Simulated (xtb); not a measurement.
Geometry relaxation of C4H8Si (part 1 of 2)

The run: geometry relaxation of C4H8Si. Method and program: GFN2-xTB (xtb 6.7.1).

The geometry comes from this level: GFN2-xTB.

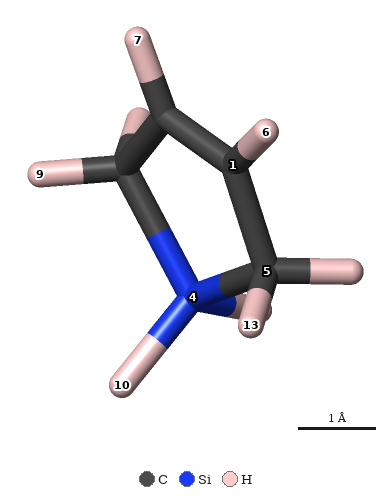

*The input geometry (stick view, seen at a tilt; atoms are numbered from 1 in the order of the input).*

**Input file (struc.tmol)**
```
$coord
     -1.694838669393      1.821544806049      0.817778980432  c
     -1.128166496402     -0.056162660424      2.362894648971  c
      0.707759125456     -2.038674337769      1.502710214302  c
      1.619684261417     -1.021963888198     -1.835925621858  si
     -0.484280113958      1.906865940576     -1.744897514434  c
     -3.000903983167      3.308324629121      1.326039718911  h
     -1.934701606392     -0.224291593732      4.232703060243  h
     -0.181375913442     -3.898637275932      1.578507129161  h
      2.310794899715     -2.118477472012      2.798400931652  h
      4.311580228685     -0.417837343416     -2.089167819819  h
      0.851548386279     -2.847930653379     -3.773197255779  h
     -1.938651133992      1.915917728713     -3.207866788336  h
      0.561532117933      3.671303223139     -1.967979683447  h
$end
```

**File .CHRG**
```
0
```

**File .UHF**
```
0
```

Machine: 1 thread of Arm Neoverse N1, 60 GiB of memory available, shared host.

Command:
```bash
xtb --ohess --gfn2 -- struc.tmol > xtb.out
```

**Log**
```
* xtb version 6.7.1
   ID    Z sym.   atoms
    1    6 c      1-3, 5
    2   14 si     4
    3    1 h      6-13

           -------------------------------------------------
          |                Calculation Setup                |
           -------------------------------------------------

          program call               : xtb --ohess --gfn2 -- struc.tmol
          coordinate file            : struc.tmol
          omp threads                :                     1

           -------------------------------------------------
          |                 G F N 2 - x T B                 |
           -------------------------------------------------

      * Hamiltonian:
        H0-scaling (s, p, d)           1.850000    2.230000    2.230000
        zeta-weighting                 0.500000
      * Dispersion:
        s8                             2.700000
        a1                             0.520000
        a2                             5.000000
        s9                             5.000000
      * Repulsion:
        kExp                           1.500000    1.000000
        rExp                           1.000000
      * Coulomb:
        alpha                          2.000000
        third order                    shell-resolved
        anisotropic                    true
        a3                             3.000000
        a5                             4.000000
        cn-shift                       1.200000
        cn-exp                         4.000000
        max-rad                        5.000000

          ...................................................
          :                      SETUP                      :
          :.................................................:
          :  # basis functions                  34          :
          :  # atomic orbitals                  33          :
          :  # shells                           19          :
          :  # electrons                        28          :
          :  max. iterations                   250          :
          :  Hamiltonian                  GFN2-xTB          :
          :  restarted?                      false          :
          :  GBSA solvation                  false          :
          :  PC potential                    false          :
          :  electronic temp.          300.0000000     K    :
          :  accuracy                    1.0000000          :
          :  -> integral cutoff          0.2500000E+02      :
          :  -> integral neglect         0.1000000E-07      :
          :  -> SCF convergence          0.1000000E-05 Eh   :
          :  -> wf. convergence          0.1000000E-03 e    :
          :  Broyden damping             0.4000000          :
          :  net charge                          0          :
          :  unpaired electrons                  0          :
          ...................................................

 iter      E             dE          RMSdq      gap      omega  full diag
   1    -14.4723246 -0.144723E+02  0.482E+00    5.36       0.0  T
   2    -14.5543865 -0.820620E-01  0.198E+00    4.80       1.0  T
   3    -14.5563406 -0.195406E-02  0.187E+00    5.21       1.0  T
   4    -14.5606485 -0.430787E-02  0.826E-01    5.19       1.0  T
   5    -14.5607874 -0.138915E-03  0.304E-01    5.20       1.0  T
   6    -14.5608969 -0.109542E-03  0.675E-02    5.19       1.0  T
   7    -14.5608982 -0.130240E-05  0.243E-02    5.20       1.1  T
   8    -14.5608987 -0.421508E-06  0.514E-03    5.20       5.4  T
   9    -14.5608986  0.994855E-08  0.375E-03    5.20       7.4  T
  10    -14.5608987 -0.437326E-07  0.244E-03    5.20      11.4  T
  11    -14.5608987 -0.207416E-07  0.439E-04    5.20      63.1  T
  12    -14.5608987  0.381826E-09  0.334E-04    5.20      83.0  T

   *** convergence criteria satisfied after 12 iterations ***

         #    Occupation            Energy/Eh            Energy/eV
      -------------------------------------------------------------
         1        2.0000           -0.7318992             -19.9160
       ...           ...                  ...                  ...
         8        2.0000           -0.4653630             -12.6632
         9        2.0000           -0.4446694             -12.1001
        10        2.0000           -0.4317799             -11.7493
        11        2.0000           -0.4287175             -11.6660
        12        2.0000           -0.4029342             -10.9644
        13        2.0000           -0.3851342             -10.4800
        14        2.0000           -0.3768430             -10.2544 (HOMO)
        15                         -0.1858960              -5.0585 (LUMO)
        16                         -0.1830632              -4.9814
        17                         -0.1694687              -4.6115
        18                         -0.1585710              -4.3149
        19                         -0.0591986              -1.6109
       ...                                ...                  ...
        33                          0.7009335              19.0734
      -------------------------------------------------------------
                  HL-Gap            0.1909470 Eh            5.1959 eV
             Fermi-level           -0.2813695 Eh           -7.6565 eV

 SCC (total)                   0 d,  0 h,  0 min,  0.010 sec
 SCC setup                      ...        0 min,  0.000 sec (  1.158%)
 Dispersion                     ...        0 min,  0.000 sec (  0.897%)
 classical contributions        ...        0 min,  0.000 sec (  0.152%)
 integral evaluation            ...        0 min,  0.001 sec ( 11.711%)
 iterations                     ...        0 min,  0.006 sec ( 57.566%)
 molecular gradient             ...        0 min,  0.003 sec ( 27.325%)
 printout                       ...        0 min,  0.000 sec (  1.043%)

         :::::::::::::::::::::::::::::::::::::::::::::::::::::
         ::                     SUMMARY                     ::
         :::::::::::::::::::::::::::::::::::::::::::::::::::::
         :: total energy             -14.333256137029 Eh    ::
         :: gradient norm              0.000373018199 Eh/a0 ::
         :: HOMO-LUMO gap              5.195933517836 eV    ::
         ::.................................................::
         :: SCC energy               -14.560886786946 Eh    ::
         :: -> isotropic ES            0.016662255177 Eh    ::
         :: -> anisotropic ES          0.004446985463 Eh    ::
         :: -> anisotropic XC          0.008603687996 Eh    ::
         :: -> dispersion             -0.008366812524 Eh    ::
         :: repulsion energy           0.227630649916 Eh    ::
         :: add. restraining           0.000000000000 Eh    ::
         :: total charge               0.000000000000 e     ::
         :::::::::::::::::::::::::::::::::::::::::::::::::::::

      -----------------------------------------------------------
     |                   =====================                   |
     |                        A N C O P T                        |
     |                   =====================                   |
     |               Approximate Normal Coordinate               |
     |                Rational Function Optimizer                |
      -----------------------------------------------------------

          ...................................................
          :                      SETUP                      :
          :.................................................:
          :   optimization level            normal          :
          :   max. optcycles                   200          :
          :   ANC micro-cycles                  20          :
          :   degrees of freedom                33          :
          :.................................................:
          :   RF solver                   davidson          :
          :   write xtbopt.log                true          :
          :   linear?                        false          :
          :   energy convergence         0.5000000E-05 Eh   :
          :   grad. convergence          0.1000000E-02 Eh/α :
          :   maximum RF displ.          1.0000000          :
          :   Hlow (freq-cutoff)         0.1000000E-01      :
          :   Hmax (freq-cutoff)         5.0000000          :
          :   S6 in model hess.         20.0000000          :
          ...................................................

generating ANC from exact Hessian ...
Using Lindh-Hessian (1995)
 Shifting diagonal of input Hessian by    5.2779147923298769E-003
 Lowest  eigenvalues of input Hessian
    0.000000    0.000000    0.000000    0.000000    0.000000    0.000000
    0.010000    0.015649    0.019142    0.020238    0.020857    0.024780
    0.035463    0.039687    0.044653    0.056279    0.063031    0.064337
 Highest eigenvalues
    1.045862    1.047372    1.062006    1.211626    1.505536    1.897401

........................................................................
.............................. CYCLE    1 ..............................
........................................................................

 iter      E             dE          RMSdq      gap      omega  full diag
   1    -14.5608987 -0.145609E+02  0.303E-05    5.20       0.0  T
   2    -14.5608987 -0.169642E-11  0.101E-05    5.20    2751.9  T
   3    -14.5608987 -0.374811E-12  0.127E-05    5.20    2188.9  T
     SCC iter.                  ...        0 min,  0.002 sec
     gradient                   ...        0 min,  0.003 sec
 * total energy  :   -14.3332561 Eh     change       -0.4685443E-09 Eh
   gradient norm :     0.0003736 Eh/α   predicted     0.0000000E+00 (-100.00%)
   displ. norm   :     0.0034874 α      lambda       -0.3484898E-06
   maximum displ.:     0.0021679 α      in ANC's #1, #4, #7, ...

   *** GEOMETRY OPTIMIZATION CONVERGED AFTER 1 ITERATIONS ***

------------------------------------------------------------------------
 total energy gain   :        -0.0000000 Eh       -0.0000 kcal/mol
 total RMSD          :         0.0000000 a0        0.0000 Å
 total power (kW/mol):        -0.0000012 (step)   -0.0001 (real)
------------------------------------------------------------------------

 ANCopt (total)                0 d,  0 h,  0 min,  0.009 sec
 optimizer setup                ...        0 min,  0.000 sec (  1.233%)
 model hessian                  ...        0 min,  0.002 sec ( 24.062%)
 ANC generation                 ...        0 min,  0.000 sec (  3.710%)
 coordinate transformation      ...        0 min,  0.000 sec (  0.218%)
 single point calculation       ...        0 min,  0.006 sec ( 66.492%)
 optimization log               ...        0 min,  0.000 sec (  1.354%)
 hessian update                 ...        0 min,  0.000 sec (  0.014%)
 rational function              ...        0 min,  0.000 sec (  1.885%)

================
 final structure:
================
$coord
       -1.69483866939300        1.82154480604900        0.81777898043200      c
       -1.12816649640200       -0.05616266042400        2.36289464897100      c
        0.70775912545600       -2.03867433776900        1.50271021430200      c
        1.61968426141700       -1.02196388819800       -1.83592562185800      si
       -0.48428011395800        1.90686594057600       -1.74489751443400      c
       -3.00090398316700        3.30832462912100        1.32603971891100      h
       -1.93470160639200       -0.22429159373200        4.23270306024300      h
       -0.18137591344200       -3.89863727593200        1.57850712916100      h
        2.31079489971500       -2.11847747201200        2.79840093165200      h
        4.31158022868500       -0.41783734341600       -2.08916781981900      h
        0.85154838627900       -2.84793065337900       -3.77319725577900      h
       -1.93865113399200        1.91591772871300       -3.20786678833600      h
        0.56153211793300        3.67130322313900       -1.96797968344700      h
$end

 Bond Distances (Angstroems)
 ---------------------------
C1-C2=1.3213         C1-C5=1.5005         C1-H6=1.0812         C2-C1=1.3213         C2-C3=1.5006         C2-H7=1.0813
C3-C2=1.5006         C3-Si4=1.9088        C3-H8=1.0917         C3-H9=1.0916         Si4-C3=1.9088        Si4-C5=1.9089
Si4-H10=1.4661       Si4-H11=1.4662       C5-C1=1.5005         C5-Si4=1.9089        C5-H12=1.0916        C5-H13=1.0918
H6-C1=1.0812         H7-C2=1.0813         H8-C3=1.0917         H9-C3=1.0916         H10-Si4=1.4661       H11-Si4=1.4662
H12-C5=1.0916        H13-C5=1.0918
 C  H  Rav=1.0882 sigma=0.0049  Rmin=1.0812  Rmax=1.0918     6
 C  C  Rav=1.4408 sigma=0.0845  Rmin=1.3213  Rmax=1.5006     3
 Si H  Rav=1.4661 sigma=0.0001  Rmin=1.4661  Rmax=1.4662     2
 Si C  Rav=1.9089 sigma=0.0000  Rmin=1.9088  Rmax=1.9089     2

 selected bond angles (degree)
 --------------------
C5-C1-C2=119.01                H6-C1-C2=122.57                H6-C1-C5=118.41                C3-C2-C1=119.01
H7-C2-C1=122.59                H7-C2-C3=118.40                Si4-C3-C2=104.32               H8-C3-C2=109.89
H8-C3-Si4=113.40               H9-C3-C2=109.86                H9-C3-Si4=113.32               H9-C3-H8=106.08
C5-Si4-C3= 93.33               H10-Si4-C3=113.06              H10-Si4-C5=113.08              H11-Si4-C3=113.04
H11-Si4-C5=113.02              H11-Si4-H10=110.44             Si4-C5-C1=104.32               H12-C5-C1=109.88
H12-C5-Si4=113.38              H13-C5-C1=109.87               H13-C5-Si4=113.33              H13-C5-H12=106.08

 selected dihedral angles (degree)
 ---------------------------------
C3-C2-C1-C5=  0.03            C3-C2-C1-H6=180.07            H7-C2-C1-C5=179.96            H7-C2-C1-H6=  0.00
Si4-C3-C2-C1=359.70           Si4-C3-C2-H7=179.77           H8-C3-C2-C1=237.82            H8-C3-C2-H7= 57.89
H9-C3-C2-C1=121.47            H9-C3-C2-H7=301.54            C5-Si4-C3-C2=  0.36           C5-Si4-C3-H8=119.90
C5-Si4-C3-H9=240.90           H10-Si4-C3-C2=117.20          H10-Si4-C3-H8=236.73          H10-Si4-C3-H9=357.74
H11-Si4-C3-C2=243.59          H11-Si4-C3-H8=  3.13          H11-Si4-C3-H9=124.14          Si4-C5-C1-C2=  0.25
Si4-C5-C1-H6=180.22           H12-C5-C1-C2=122.12           H12-C5-C1-H6=302.08           H13-C5-C1-C2=238.46
H13-C5-C1-H6= 58.43           C1-C5-Si4-C3=359.65           C1-C5-Si4-H10=242.83          C1-C5-Si4-H11=116.43
H12-C5-Si4-C3=240.13          H12-C5-Si4-H10=123.31         H12-C5-Si4-H11=356.91         H13-C5-Si4-C3=119.13
H13-C5-Si4-H10=  2.31         H13-C5-Si4-H11=235.91
           -------------------------------------------------
          |                Final Singlepoint                |
           -------------------------------------------------

          ...................................................
          :                      SETUP                      :
          :.................................................:
          :  # basis functions                  34          :
          :  # atomic orbitals                  33          :
          :  # shells                           19          :
          :  # electrons                        28          :
          :  max. iterations                   250          :
          :  Hamiltonian                  GFN2-xTB          :
          :  restarted?                      false          :
          :  GBSA solvation                  false          :
          :  PC potential                    false          :
          :  electronic temp.          300.0000000     K    :
          :  accuracy                    1.0000000          :
          :  -> integral cutoff          0.2500000E+02      :
          :  -> integral neglect         0.1000000E-07      :
          :  -> SCF convergence          0.1000000E-05 Eh   :
          :  -> wf. convergence          0.1000000E-03 e    :
          :  Broyden damping             0.4000000          :
          :  net charge                          0          :
          :  unpaired electrons                  0          :
          ...................................................
```

The xtb run behind this (13 atoms in its input) took 0.54 s (wall time) on one thread of Arm Neoverse N1. The machine was shared, so the time is rough.
